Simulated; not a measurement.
**CH$_{3}$AlF$_{2}$Ga (charge +1): density, localisation and related maps**

```yaml
atoms:
  - { symbol: C, position_ang: [0.2404, 0.4976, 1.0314] }
  - { symbol: Al, position_ang: [-1.1091, -0.6072, 1.8772] }
  - { symbol: F, position_ang: [-2.6790, -0.7791, 2.2784] }
  - { symbol: F, position_ang: [0.0694, -1.8408, 2.2901] }
  - { symbol: Ga, position_ang: [1.6490, -0.7733, 1.4179] }
  - { symbol: H, position_ang: [0.4216, 1.4813, 1.4991] }
  - { symbol: H, position_ang: [0.1146, 0.6691, -0.0521] }
  - { symbol: H, position_ang: [2.9231, -1.6032, 1.6001] }
```

Geometry: PBE0-D3(BJ)/def2-SVP.

Level of theory: isolated molecule in a Gaussian basis; Kohn-Sham density functional theory, functional PBE0.

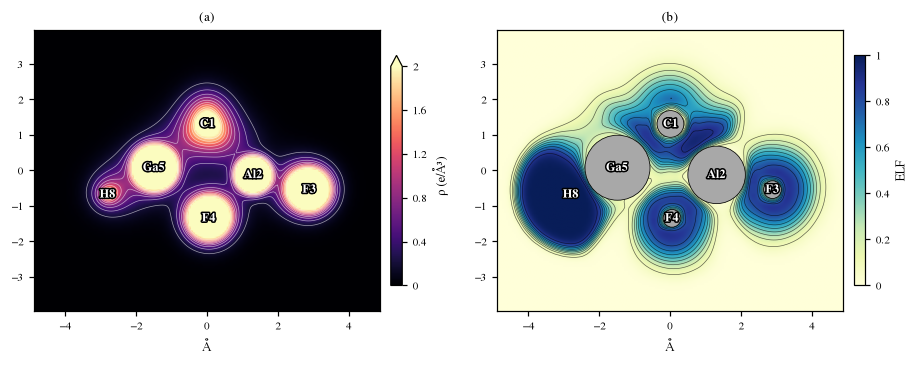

Figure 1. (a) electron density; (b) electron localisation function on the plane of atoms C1, Ga5 and H8. Grey discs cover the atomic cores in the ELF map.

### Read the bonding off the picture.

The plane passes through C, Al, F, Ga and H nuclei. Al–F (1.63 Å): the density is about 0.96 e/Å³ at the midpoint; the ELF peaks at about 0.85 in the valence shell of F, 0.6 Å from its nucleus, and is about 0.25 at the midpoint. C–Ga (1.94 Å): the density is about 0.83 e/Å³ at the midpoint; the ELF peaks at about 0.85 in the valence shell of C, 0.7 Å from its nucleus, and is about 0.55 at the midpoint. C–Al (1.94 Å): the density is about 0.73 e/Å³ at the midpoint; the ELF peaks at about 0.95 between the atoms (a shared but strongly polarised pair). Ga–F (2.10 Å): the density is about 0.39 e/Å³ at the midpoint; the ELF is about 0.15 at the midpoint. Al–F (1.76 Å): ρ at the midpoint is about 0.71 e/Å³; the ELF peaks at about 0.85 in the valence shell of F, 0.5 Å from its nucleus, and is about 0.40 at the midpoint. The ELF also peaks beside F4 and F3, away from the bonds: lone-pair regions.

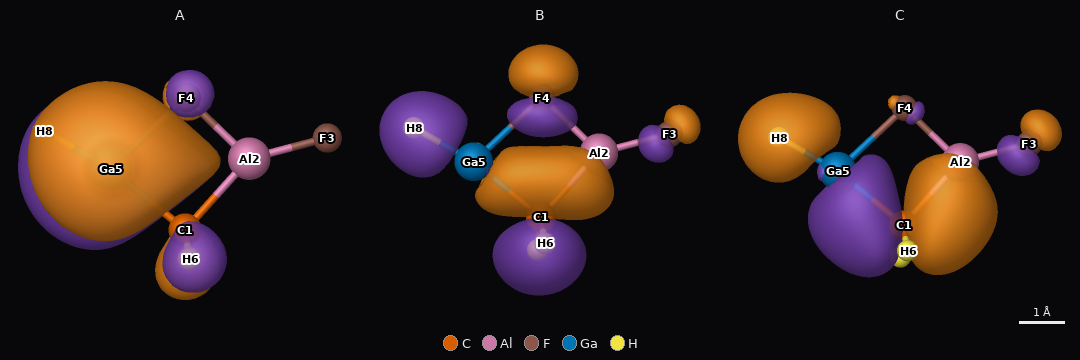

Figure 2. Three frontier orbitals at ±0.08 Å⁻³ᐟ² (orange and purple are the two phases), in no order.

### Order the three orbitals by energy and name them.

B is the HOMO−1 (−15.34 eV). Its weight (Hirshfeld) is mainly on C1 (about 40 %), F4 (about 15 %), Ga5 (about 10 %), Al2 (about 10 %), H7 (about 5 %) and H6 (about 5 %). C is the HOMO (−14.03 eV). Its weight (Hirshfeld) is mainly on C1 (about 45 %), Ga5 (about 20 %), Al2 (about 15 %) and H8 (about 10 %). A is the LUMO (−6.92 eV). It lies mainly on Ga5 (about 75 %) and C1 (about 5 %).

### What is the HOMO–LUMO gap?

7.11 eV between the orbital energies.

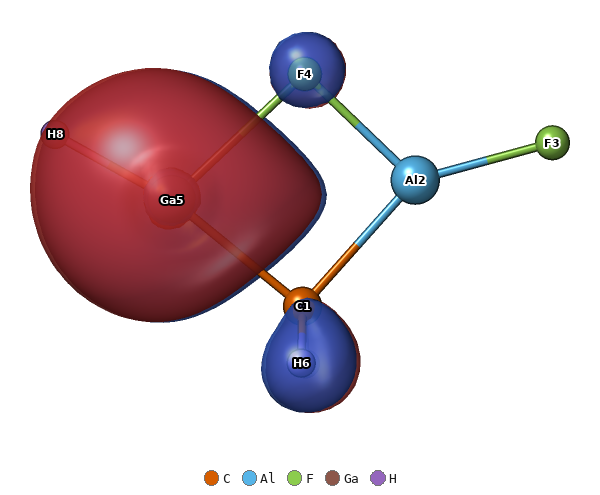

Figure 3. The LUMO at ±0.1 Å⁻³ᐟ² (red and blue are the two phases), seen at a tilt.

### Where does this orbital lie, and at what energy?

It lies mainly on Ga5 (about 75 %) and C1 (about 5 %). Its energy is −6.92 eV.

Cost: the run behind this (8 atoms in its input) needed 11 s (wall time) on 2 threads of Intel Xeon Platinum 8259CL (Skylake/Cascade Lake). The command was `dft run input.yaml --threads 2 --pin off --max-ram 4350MiB --events-out events.jsonl --progress --plain --runs-dir runs`. The host was shared, so the time is rough. The program was a development build.
